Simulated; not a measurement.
C3H15Si3Sm (Sm(CH2SiH3)3) (sextet)

```xyz
22

Sm    0.1039   -0.1942    0.0276
C     2.4865    0.0676    0.6148
Si    2.9784    0.1339   -1.1479
H     2.7152    0.9911    1.1736
H     2.8859   -0.8071    1.1575
H     1.6313   -0.1025   -1.9050
H     3.4145    1.4601   -1.6820
H     3.8382   -0.9583   -1.7008
C    -1.1320    1.8670    0.0723
Si   -1.5345    2.5085    1.7657
H    -0.5217    2.6102   -0.4801
H    -2.0656    1.7016   -0.5022
H    -2.3637    1.5006    2.5140
H    -0.2708    2.6873    2.5628
H    -2.2748    3.8145    1.8450
C    -1.2818   -2.1771    0.5109
Si   -1.4412   -2.5714   -1.2693
H    -0.7685   -2.9563    1.0987
H    -2.2386   -1.9119    0.9914
H    -2.7801   -2.3892   -1.9073
H    -0.5911   -1.4567   -1.9638
H    -0.7895   -3.8177   -1.7759
```

Geometry: PBE0-D4/def2-SVP; ⟨S²⟩ = 8.81, above the pure value of 8.75.

Method: UKS PBE0-D4/def2-TZVP.

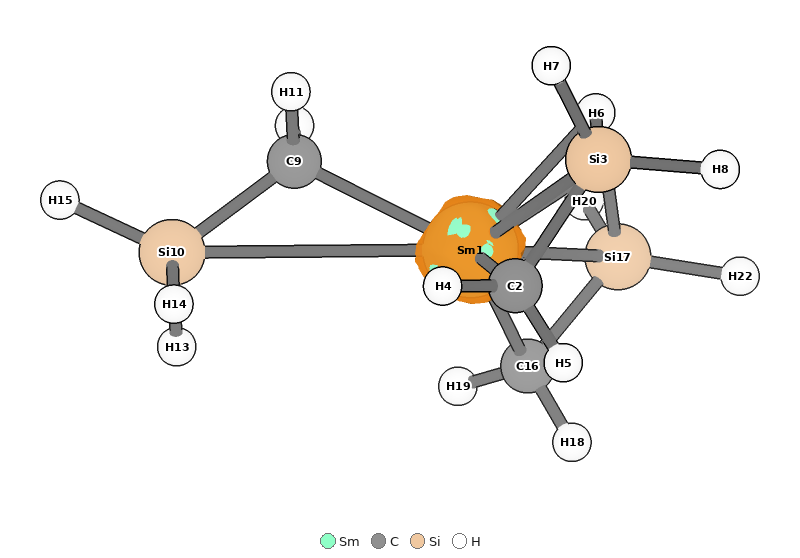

Figure 1. Isosurface of the spin density at +1 e/Å³ (orange), seen from one side.

Where is the unpaired spin?

Answer. The unpaired spin (5 electrons) lies mostly on Sm1 (about 5.1), in electrons by Hirshfeld's partition.

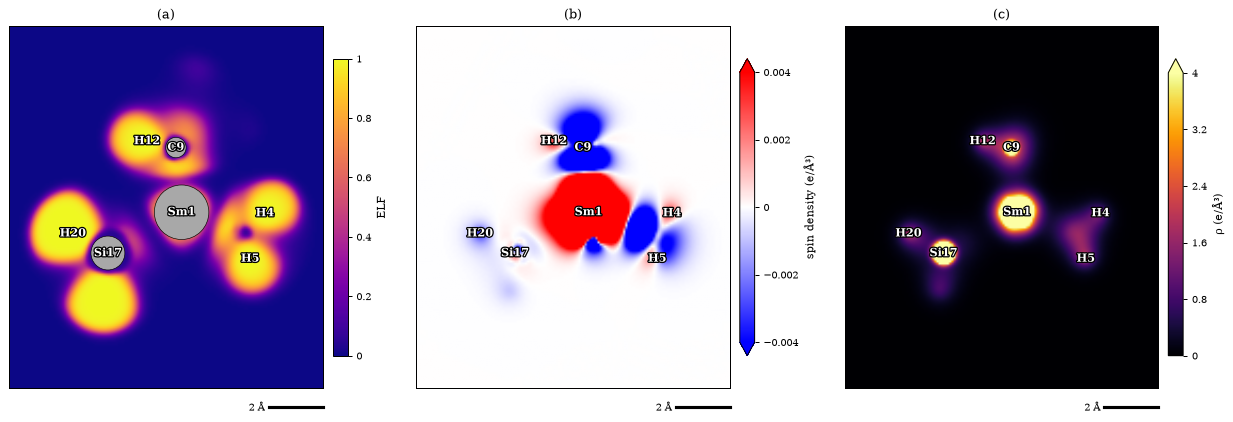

Figure 2. (a) electron localisation function; (b) spin density; (c) electron density on the plane of atoms C9, Sm1 and Si17. Grey discs cover the atomic cores in the ELF map.

Read the bonding off the picture.

Answer. The plane passes through Sm, H, C and Si nuclei. C–Sm (2.40 Å): ρ at the midpoint is about 0.54 e/Å³; the ELF peaks at about 0.90 in the valence shell of C, 0.7 Å from its nucleus, and is about 0.40 at the midpoint. Sm–Si (3.12 Å): the density is about 0.19 e/Å³ at the midpoint; the ELF is about 0.15 at the midpoint. C–H (1.11 Å): the density is about 1.8 e/Å³ at the midpoint; the ELF climbs to about 1 towards the hydrogen, as it does in any bond to H; an ordinary covalent bond to hydrogen. Si–H (1.49 Å): ρ is about 0.8 e/Å³ halfway; the ELF climbs to about 1 towards the hydrogen.

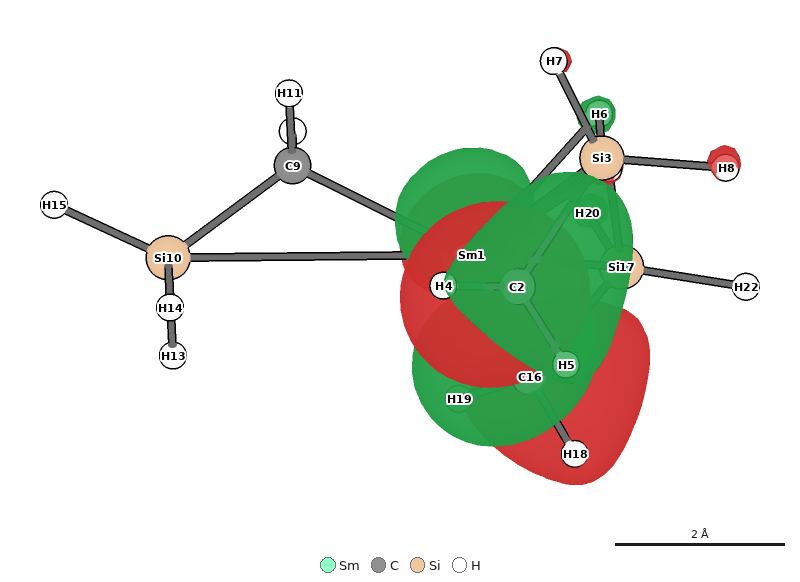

Figure 3. The HOMO (β) at ±0.1 Å⁻³ᐟ² (green and red are the two phases), seen from one side.

Where does this orbital lie, and at what energy?

Answer. Its weight (Hirshfeld) is mainly on C2 (about 30 %), C16 (about 25 %) and Sm1 (about 20 %). Its energy is −6.48 eV.

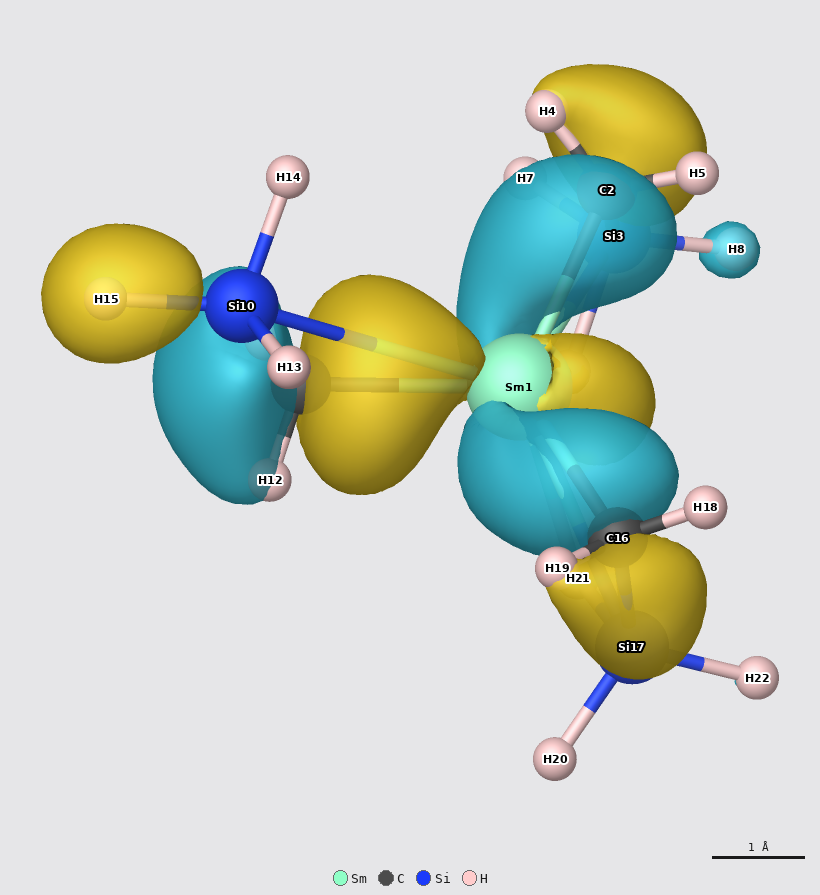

Figure 4. The HOMO (α) at ±0.08 Å⁻³ᐟ² (yellow and cyan are the two phases), seen at a tilt.

Where does this orbital lie, and at what energy?

Answer. It lies mainly on C9 (about 25 %), Sm1 (about 20 %), C2 (about 15 %), C16 (about 10 %) and Si10 (about 5 %). Its energy is −6.54 eV.

Time and hardware: the PBE0-D4/def2-TZVP single point behind this (22 atoms in its input) took 2.5 min of wall time on 4 threads of AMD EPYC 9R45. Command: `dft run in.yaml --threads 4 --pin off --events-out ev --progress --plain --max-ram 6963MiB`. The host was shared with other jobs. The program was a development build.
